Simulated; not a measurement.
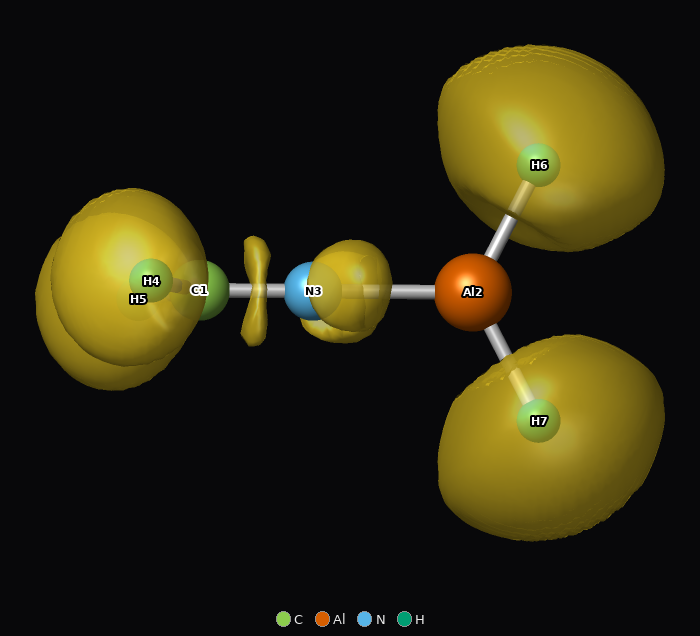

Figure. CH4AlN (SMILES C=[N][AlH2]). Isosurface of the ELF at 0.85 (yellow), seen across its widest extent. Only the valence region is drawn (cores and ρ < 0.01 e/Å³ removed).

Geometry: PBE0-D3(BJ)/def2-SVP.

Theory: isolated molecule in a Gaussian basis; Kohn-Sham density functional theory, functional PBE0.

```xyz
7

C    -1.2306   -1.4656    0.8784
Al   -1.4450   -0.2683   -1.8693
N    -1.3196   -0.9689   -0.2617
H    -0.3196   -1.9928    1.2356
H    -2.0558   -1.4177    1.6216
H    -0.9838    1.2366   -2.0390
H    -2.0092   -1.1975   -3.0200
```

Q: What do the ELF domains correspond to?

A: The surface consists of one region between bonded C–N atoms (shared pairs), four regions around hydrogen nuclei and one lobe of the valence shell of N pointing towards Al.

Values along some short contacts:
C–N (1.25 Å): the ELF peaks at about 0.90 between the atoms: a multiple bond. Al–N (1.76 Å): the ELF peaks at about 0.90 in the valence shell of N, 0.6 Å from its nucleus, and is about 0.55 at the midpoint.

Cost: the run behind this (7 atoms in its input) took 8.7 s (wall time) on one thread of Intel Xeon at 2.5 GHz (Skylake/Cascade Lake). The command was `dft run input.yaml --threads 1 --pin off --max-ram 2610MiB --events-out events.jsonl --progress --plain --runs-dir runs`. The host was shared, so the time is rough. The program was a development build.
